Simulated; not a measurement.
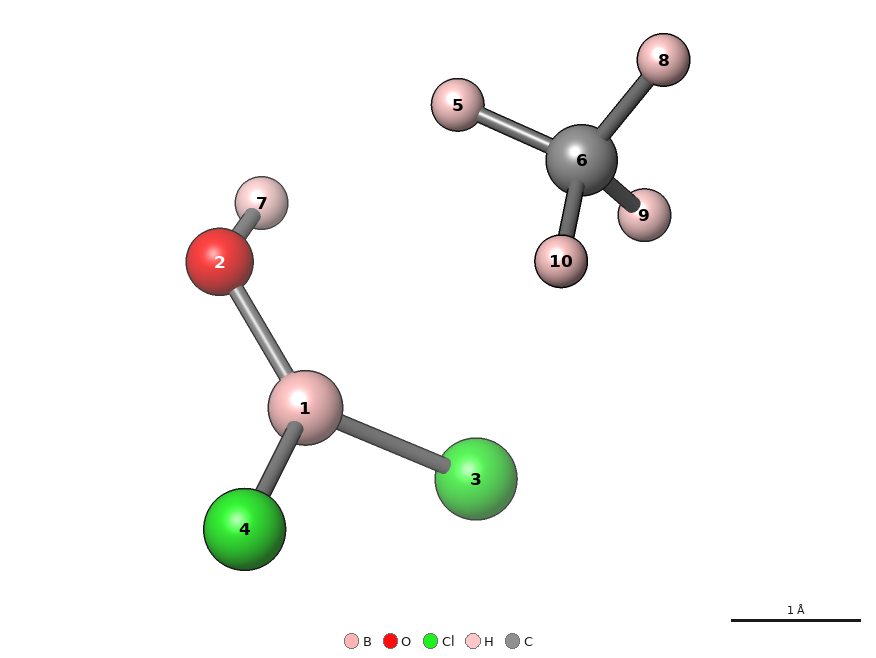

Orthographic view. Distant atoms are faded towards the background colour. Computed geometry: PBE0-D4/def2-TZVP optimisation. No frequency run is at hand to confirm it as a minimum.

Write the connection table.

B1: O2, Cl3, Cl4
O2: B1, H7
Cl3: B1
Cl4: B1
H5: C6
C6: H5, H8, H9, H10
H7: O2
H8: C6
H9: C6
H10: C6

Timing: a run of the PBE0-D4/def2-TZVP calculation behind this took 8.8 min of wall time on 4 threads of Intel Xeon at 2.5 GHz. Shared host; development build.
